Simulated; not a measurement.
# In (bcc type): how the settings move a single-point run

How sensitive is a single-point run of In (bcc type) to its settings? A reference run comes first, then two runs with altered input.

Program: an electronic-structure code. Level of theory: reference: DFT, PBEsol, PAW with the program's default frozen-core files, scalar-relativistic. These are calculated values, not measurements.

1 further run of the same task is left out (for a known fault of the program). Runs told in other sessions of the task aren't counted.

**1. The structure to begin with**

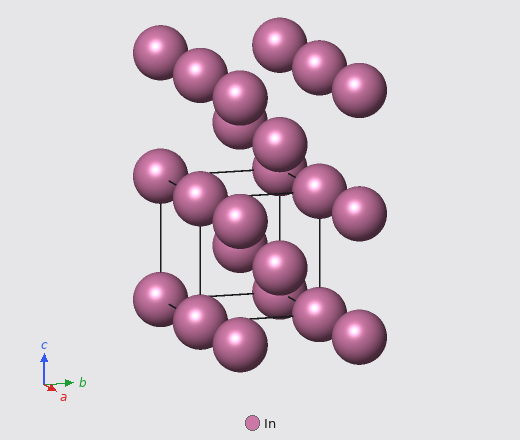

Start, viewed slightly off an axis; indium pink. 2×1×2 cells are drawn. Atoms on the faces are drawn again on the opposite ones. The cell drawn here is the conventional one.

Coordinates:

```cif
data_structure
_symmetry_space_group_name_H-M 'P 1'
_symmetry_Int_Tables_number 1
_cell_length_a 3.0557
_cell_length_b 3.0557
_cell_length_c 3.0557
_cell_angle_alpha 109.471
_cell_angle_beta 109.471
_cell_angle_gamma 109.471
_cell_volume 21.96
loop_
_atom_site_label
_atom_site_type_symbol
_atom_site_fract_x
_atom_site_fract_y
_atom_site_fract_z
_atom_site_occupancy
In1 In 0.00000 0.00000 0.00000 1
```

**2. Reference**

File input.yaml:

```yaml
crystal:
  lattice:
    - [-1.764191235, 1.764191235, 1.764191235]
    - [1.764191235, -1.764191235, 1.764191235]
    - [1.764191235, 1.764191235, -1.764191235]
  atoms:
    - { symbol: In, position: [0.0, 0.0, 0.0] }
kpoints:
  mp_grid: { grid: [16, 16, 16] }
scf:
  occupations: { method: fermi_dirac, width: 0.1 }
hamiltonian:
  xc: pbesol
  pseudopotentials: { kind: paw }
output:
  forces: true
  stress: true
  eigenvalues: true
  populations: true
```

The run is started by

```console
> dft run input.yaml --threads 1 --pin off --max-ram 2048MiB --backend cpu --events-out ev --progress --plain --runs-dir out
```

Excerpt of the output:

```text
[...]
Basis set: ecut = 420 eV, 429 PW (Γ), exchange–correlation on 48×48×48 points (8 copies of the dense FFT grid, shifted against one another)
[...]
k-points: 145 of 4096
[...]
SCF iter   1: F=—  HF=-5525.289941 eV  |F-HF|=—  |Δ(HF+E_count)|=         —  Δρ=3.71e-3  dr2=2.21e-3  ethr=1.77e-3  ⟨swp⟩=5.0  Hψ=9455  notcnv=0
preconditioner: auto → none  [metal: Δε(μ)=0.084 eV  Ē_g=20.871 eV  σ=0.100 eV  W_gap=0.20  n_scr=0 (ndim 8)  ℏωp=28.6 eV  f_vac=0.000  D(μ)=0.52/eV (n_scr^D=0)]
SCF iter   2: F=—  HF=-5525.288329 eV  |F-HF|=—  |Δ(HF+E_count)|=   1.61e-3  Δρ=5.28e-4  dr2=2.72e-5  ethr=1.70e-5  ⟨swp⟩=2.3  Hψ=3704  notcnv=0
[...]
SCF iter   5: F=-5525.288333 eV  HF=-5525.288333 eV  |F-HF|=1.17e-9  |Δ(HF+E_count)|=   9.37e-8  Δρ=3.25e-6  dr2=1.21e-9  ethr=1.64e-9  ⟨swp⟩=2.1  Hψ=2361  notcnv=0
SCF iter   6: F=-5525.288333 eV  HF=-5525.288333 eV  |F-HF|=2.46e-11  |Δ(HF+E_count)|=  5.42e-10  Δρ=4.42e-7  dr2=2.24e-11  ethr=9.30e-12  ⟨swp⟩=2.3  Hψ=5301  notcnv=0
[...]
SCF converged after 6 iterations
Free energy (F): -5525.288333 eV
[...]
E sigma→0 (E₀):  -5525.280080 eV
[...]
Fermi energy:    12.802705 eV
[...]
  P = ⅓ Tr σ = 10.7916 GPa (107.916 kbar)
[...]
```

Run time: 3 s. Hardware: 1 thread of Arm Neoverse V1, shared host; peak memory 0.31 GiB.

**3. Changing settings: mp_grid.grid [13, 13, 13]**

Edit input.yaml of step 2 so:

```diff
@@ -8,3 +8,3 @@
 kpoints:
-  mp_grid: { grid: [16, 16, 16] }
+  mp_grid: { grid: [13, 13, 13] }
 scf:
```

The run is started by

```console
> dft run input.yaml --threads 1 --pin off --max-ram 2048MiB --backend cpu --events-out ev --progress --plain --runs-dir out
```

What it wrote (excerpt; [...] marks lines left out):

```text
[...]
Pseudopotentials: kind: paw
Pseudopotential: In, paw, valence charge 13, recommended cutoff 420 eV (normal)
Functional definition: PBEsol
[...]
Crystal: 1 atoms, lattice volume = 21.963 Å³
Basis set: ecut = 420 eV, 429 PW (Γ), exchange–correlation on 48×48×48 points (8 copies of the dense FFT grid, shifted against one another)
Bands: 11, of which v1, the nominal top of the filled ones, is band 7 counted from 1 (6 counted from 0)
Symmetry: 48 space group operations
Space group: Im-3m (ITA 229), of the structure as read, at distance tolerance 2.8e-5 Å
k-points: 84 of 2197
[...]
SCF iter   1: F=—  HF=-5525.294103 eV  |F-HF|=—  |Δ(HF+E_count)|=         —  Δρ=3.74e-3  dr2=2.20e-3  ethr=1.77e-3  ⟨swp⟩=5.0  Hψ=5468  notcnv=0
[...]
SCF iter   6: F=-5525.292521 eV  HF=-5525.292521 eV  |F-HF|=2.82e-11  |Δ(HF+E_count)|=  5.18e-10  Δρ=5.04e-7  dr2=3.03e-11  ethr=7.35e-12  ⟨swp⟩=2.4  Hψ=3108  notcnv=0
[...]
SCF converged after 6 iterations
Free energy (F): -5525.292521 eV
[...]
E sigma→0 (E₀):  -5525.285816 eV
Entropy (-TS):   -0.013411 eV (-13.411 meV/atom)
Fermi energy:    12.828136 eV
[...]
--- Forces (eV/Å), atoms counted from 1 ---
  atom   1  In    -0.00000000     0.00000000    -0.00000000
[...]
--- Stress (GPa, compression-positive) ---
       10.828712       0.000000      -0.000000
       -0.000000      10.828712      -0.000000
       -0.000000      -0.000000      10.828712
  P = ⅓ Tr σ = 10.8287 GPa (108.287 kbar)
--- Band table (eV; the first three rows and the last of 84) ---
  k-point 0: bands = ["-2.0995", "-2.0995", "-2.0995", "-1.6663", "-1.6663", "1.8950", "25.9638", "25.9638", "25.9638", "26.2415", "26.2415"]
[...]
--- Löwdin populations: 1 site ---
  site symbol       q [e]
     0     In     12.9754
  spilling = 0.001896 (of n_electrons = 13.000000)
```

Run time: 1.9 s. Hardware: 1 thread of Arm Neoverse V1, shared host; peak memory 0.28 GiB.

Changing the k-point mesh moves the energy by -4.2 meV/atom. The energy is not variational in the mesh, so the sign tells nothing. Cost: 1.9 s against 3 s. These settings are too coarse to quote as the system's properties.

**4. Changed: occupations.method cold, occupations.width 0.025, ecutwfc 400 eV**

Edit input.yaml of step 2 so:

```diff
@@ -10,3 +10,3 @@
 scf:
-  occupations: { method: fermi_dirac, width: 0.1 }
+  occupations: { method: cold, width: 0.025 }
 hamiltonian:
@@ -19 +19,3 @@
   populations: true
+basis:
+  ecutwfc: "400 eV"
```

The run is started by

```console
> dft run input.yaml --threads 1 --pin off --max-ram 2048MiB --backend cpu --events-out ev --progress --plain --runs-dir out
```

What it wrote (excerpt; [...] marks lines left out):

```text
Warning: basis.ecutwfc = 400 eV is below the records' recommended 420 eV, and the density's cutoff is lower with it unless basis.ecutrho_ratio is high enough to keep the records' density cutoff: compare with a run at a higher cutoff
[...]
[... 3 set-up lines as earlier in the session ...]
[...]
Crystal: 1 atoms, lattice volume = 21.963 Å³
Basis set: ecut = 400 eV, 381 PW (Γ), exchange–correlation on 40×40×40 points (8 copies of the dense FFT grid, shifted against one another)
Bands: 11, of which v1, the nominal top of the filled ones, is band 7 counted from 1 (6 counted from 0)
[... 2 set-up lines as earlier in the session ...]
k-points: 145 of 4096
[...]
SCF iter   1: F=—  HF=-5525.280463 eV  |F-HF|=—  |Δ(HF+E_count)|=         —  Δρ=3.68e-3  dr2=2.20e-3  ethr=1.77e-3  ⟨swp⟩=5.9  Hψ=9629  notcnv=0
[...]
SCF converged after 5 iterations
Stability not checked: this state was not tested for a lower state beside it, because cold or Methfessel-Paxton smearing, or corrected tetrahedra, fill the levels in a way that the test cannot read (fill_not_monotonic; see scf.lower_state_search)
Free energy (F): -5525.278842 eV
[...]
E sigma→0 (E₀):  -5525.278792 eV
Entropy (-TS):   -0.000151 eV (-0.151 meV/atom)
Fermi energy:    12.819031 eV
[...]
--- Forces (eV/Å), atoms counted from 1 ---
  atom   1  In    -0.00000000     0.00000000     0.00000000
[...]
--- Stress (GPa, compression-positive) ---
       10.762632       0.000000      -0.000000
       -0.000000      10.762632      -0.000000
       -0.000000       0.000000      10.762632
  P = ⅓ Tr σ = 10.7626 GPa (107.626 kbar)
--- Band table (eV; the first three rows and the last of 145) ---
  k-point 0: bands = ["-2.1002", "-2.1002", "-2.1002", "-1.6670", "-1.6670", "1.8949", "25.9638", "25.9638", "25.9638", "26.2453", "26.2453"]
[...]
--- Löwdin populations: 1 site ---
  site symbol       q [e]
     0     In     12.9758
  spilling = 0.001860 (of n_electrons = 13.000000)
```

It took 2.8 s on 1 thread of Arm Neoverse V1, shared host; peak memory 0.3 GiB.

Changing the smearing and cutoff moves the energy by +1.3 meV/atom (σ→0 values). More than one kind of setting changed, and this run alone doesn't tell their shares apart. The log warns that the cutoff is under what these potentials recommend, so the shift holds truncation error.

**5. Comparison**

| run | ending | energy change | pressure (GPa) | gap (eV) | force (eV/Å) | cycles | time |
| --- | --- | --- | --- | --- | --- | --- | --- |
| reference | converged | 0 | 10.8 | 0.00 | 0.00 | 6 | 3 s |
| 1: mp_grid.grid [13, 13, 13] | converged | -4.2 meV/atom | 10.8 | 0.00 | 0.00 | 6 | 1.9 s |
| 2: occupations.method cold, occupations.width 0.025, ecutwfc 400 eV | converged | +1.3 meV/atom (σ→0) | 10.8 | 0.00 | 0.00 | 5 | 2.8 s |

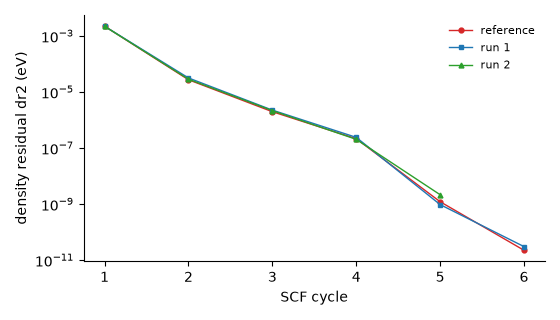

Residual by cycle in the longest SCF loop of each run; runs are numbered as in the table.

**Reading.** Run 2 ran under the cutoff that the potentials recommend, as the log warns, so basis error is mixed into its values.
